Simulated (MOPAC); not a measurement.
# Si2NH5ClF (SMILES F[SiH2]N[SiH2]Cl): PM7

What is the vertical ionisation energy of Si2NH5ClF at PM7? 

The calculation is run with MOPAC 23.2.5.

16 further runs of the same task are left out: 3 that didn't finish, 13 set aside as unsound or not needed.

### Step 1. The molecule

Si2NH5ClF has 10 atoms, charge 0, and is taken as a singlet. SMILES: `F[SiH2]N[SiH2]Cl`. Geometry: optimised at PM7. This is one conformer, not always the lowest.

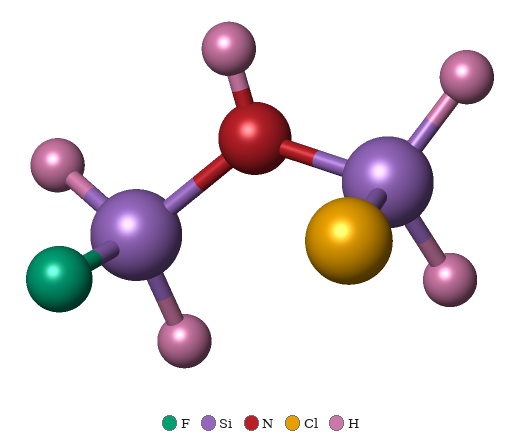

Viewed from a chosen angle; fluorine teal, silicon purple, nitrogen red, chlorine amber, hydrogen pink.

### Step 2. The harmonic vibrations at PM7

File input.mop:

```
PM7 THERMO FORCE AUX(PRECISION=6) T=10M THREADS=1
PM7 frequencies

F     -0.692547 1    -2.139284 1     0.794770 1
Si    -1.129854 1    -1.057320 1    -0.265827 1
N     -0.460512 1     0.533489 1     0.161184 1
Si     1.226844 1     1.039254 1     0.014214 1
Cl     2.406672 1     0.035531 1     1.340788 1
H     -0.662413 1    -1.483854 1    -1.585784 1
H     -2.589116 1    -0.949920 1    -0.243541 1
H     -1.014173 1     1.054784 1     0.875900 1
H      1.304278 1     2.465683 1     0.316196 1
H      1.745123 1     0.786636 1    -1.328261 1
```

Command:

```bash
mopac input.mop
```

input.out:

```text
MOPAC v23.2.5
PM7 CALCULATION RESULTS
[...]
           Empirical Formula: H5 N F Si2 Cl  =    10 atoms
      MOLECULAR POINT GROUP   :   C1
[...]
 DIPOLE           X         Y         Z       TOTAL
 POINT-CHG.     5.221    -1.081    -0.252     5.338
 HYBRID        -1.814     0.641    -0.818     2.091
 SUM            3.407    -0.441    -1.070     3.598
          GRADIENT NORM =   0.04397
[...]
          ZERO POINT ENERGY      33.676 KCAL/MOL
[...]
 FREQUENCY            31.95         Si 2 -- Si 4         +19.8% (937.3%)      0.4%
[...]
 FREQUENCY            44.77         F  1 -- Si 2         +20.8% (431.3%)      0.0%
[...]
 FREQUENCY          2305.53         Si 4 -- H  9         +71.1% ( 84.0%)     99.3%
[...]
 FREQUENCY          2306.29         Si 2 -- H  6         +58.3% ( 77.2%)     99.1%
[...]
 FREQUENCY          2314.15         Si 2 -- H  7         +60.4% ( 77.4%)     98.7%
[...]
 FREQUENCY          2674.61         N  3 -- H  8         +99.0% ( 99.9%)     99.9%
[...]
   TEMP. (K)   PARTITION FUNCTION   H.O.F.    ENTHALPY  HEAT CAPACITY ENTROPY
                                   KCAL/MOL   CAL/MOLE    CAL/K/MOL  CAL/K/MOL
 298.00  VIB.     0.1943D+03                  2941.2902    19.6335    20.3412
         ROT.     0.3628D+06                   888.2803     2.9808    28.4204
         INT.     0.7049D+08                  3829.5705    22.6143    48.7616
         TRA.     0.1428D+28                  1480.4672     4.9680    40.4902
         TOT.                     -165.122    5310.0377    27.5824    89.2518
 200.00  VIB.     0.3778D+02                  1337.6493    12.9208    13.9051
         ROT.     0.1995D+06                   596.1613     2.9808    27.2317
[...]
           FORCE CONSTANT IN CARTESIAN COORDINATES (Millidynes/A)
    ATOM   CHEMICAL       X               Y               Z
   NUMBER   SYMBOL  FORCE CONSTANT  FORCE CONSTANT  FORCE CONSTANT
      1       F        5.538768        0.336599        0.345709
      2      Si        6.588011        5.606530        5.319289
      3       N        1.262225        6.207488        5.897048
      4      Si        4.143254        5.077788        5.447747
      5      Cl        2.724850        0.387748        0.318851
      6       H        0.633597        1.008243        2.068588
      7       H        0.632880        0.853586        2.219634
      8       H        0.174739        1.425225        3.459929
      9       H        1.025813        2.139279        0.479999
     10       H        0.730441        0.749805        2.162663
[...]
 * JOB ENDED NORMALLY *
[...]
```

It took 0.38 s on 1 thread of Intel Xeon Platinum 8488C (Sapphire Rapids), shared host.

### Step 3. The doublet cation: the energy at PM7

File calc.mop:

```
DOUBLET UHF DISP 1SCF CHARGE=1 PM7 THREADS=1 AUX(PRECISION=6)
ClFH5NSi2 energy

F     -0.692547 +1    -2.139284 +1     0.794770 +1
Si    -1.129854 +1    -1.057320 +1    -0.265827 +1
N     -0.460512 +1     0.533489 +1     0.161184 +1
Si     1.226844 +1     1.039254 +1     0.014214 +1
Cl     2.406672 +1     0.035531 +1     1.340788 +1
H     -0.662413 +1    -1.483854 +1    -1.585784 +1
H     -2.589116 +1    -0.949920 +1    -0.243541 +1
H     -1.014173 +1     1.054784 +1     0.875900 +1
H      1.304278 +1     2.465683 +1     0.316196 +1
H      1.745123 +1     0.786636 +1    -1.328261 +1
```

Command:

```bash
mopac calc.mop
```

calc.out:

```text
MOPAC v23.2.5
PM7 CALCULATION RESULTS
[...]
           Empirical Formula: H5 N F Si2 Cl  =    10 atoms
      MOLECULAR POINT GROUP   :   C1
[...]
     SCF FIELD WAS ACHIEVED
[...]
                              SUM =         62.85925 KCAL/MOL = FINAL HEAT OF FORMATION
          TOTAL ENERGY            =      -1183.87321 EV
          ELECTRONIC ENERGY       =      -3270.87984 EV
          CORE-CORE REPULSION     =       2087.00663 EV
          COSMO AREA              =        149.53 SQUARE ANGSTROMS
          COSMO VOLUME            =        148.86 CUBIC ANGSTROMS
          IONIZATION POTENTIAL    =         16.064616 EV
          ALPHA SOMO LUMO (EV)    =        -16.088 -6.006
          BETA  SOMO LUMO (EV)    =        -16.065 -9.278
          NO. OF ALPHA ELECTRONS  =         16
          NO. OF BETA  ELECTRONS  =         15
          MOLECULAR WEIGHT        =        129.6686         POINT GROUP:  C1
[...]
                             CARTESIAN COORDINATES
   1    F       -0.692547000    -2.139284000     0.794770000
   2   Si       -1.129854000    -1.057320000    -0.265827000
   3    N       -0.460512000     0.533489000     0.161184000
   4   Si        1.226844000     1.039254000     0.014214000
   5   Cl        2.406672000     0.035531000     1.340788000
   6    H       -0.662413000    -1.483854000    -1.585784000
   7    H       -2.589116000    -0.949920000    -0.243541000
   8    H       -1.014173000     1.054784000     0.875900000
   9    H        1.304278000     2.465683000     0.316196000
  10    H        1.745123000     0.786636000    -1.328261000
           Empirical Formula: H5 N F Si2 Cl  =    10 atoms
[...]
              NET ATOMIC CHARGES AND DIPOLE CONTRIBUTIONS
  ATOM NO.   TYPE          CHARGE      No. of ELECS.   s-Pop       p-Pop       d-Pop
    1          F          -0.258267        7.2583     1.92475     5.33352
    2         Si           0.401175        3.5988     0.89589     2.46883     0.23410
    3          N          -0.227890        5.2279     1.57022     3.65767
    4         Si           0.254320        3.7457     0.90117     2.64934     0.19516
    5         Cl          -0.013845        7.0138     1.98364     5.02702     0.00318
    6          H           0.139442        0.8606     0.86056
    7          H           0.139175        0.8608     0.86082
    8          H           0.328814        0.6712     0.67119
    9          H           0.116299        0.8837     0.88370
   10          H           0.120777        0.8792     0.87922
 DIPOLE           X         Y         Z       TOTAL
 POINT-CHG.    -4.000     4.301    -4.250     7.251
 HYBRID        -0.022    -0.327     1.755     1.785
 SUM           -4.023     3.974    -2.496     6.181
[...]
                    (S**2)  =    0.761803
[...]
 * JOB ENDED NORMALLY *
[...]
```

Run time: 0.06 s. Hardware: 1 thread of Intel Xeon Platinum 8488C (Sapphire Rapids), shared host.

### Step 4. Results

Level: PM7.

| quantity | value |
| --- | --- |
| run 2, PM7: heat of formation | -165.1 kcal/mol |
| run 2, PM7: lowest harmonic wavenumber | 32 cm⁻¹ |
| run 2, PM7: highest harmonic wavenumber | 2675 cm⁻¹ |
| run 2, PM7: zero-point energy | 140.9 kJ/mol |
| doublet cation: total energy | -43.50654 Eh |
| doublet cation: HOMO energy (over α and β) | -16.07 eV |
| doublet cation: LUMO energy (over α and β) | -9.28 eV |
| doublet cation: dispersion energy | -1.78 kJ/mol |
| doublet cation: heat of formation | 62.9 kcal/mol |
| doublet cation: ⟨S²⟩ | 0.762 |
| vertical ionisation energy (to the doublet cation) | 9.886 eV |

In words: Removing an electron at fixed nuclei costs 9.89 eV (954 kJ/mol). All 24 modes (run 2, PM7) are real, so the shape is a minimum at this level.
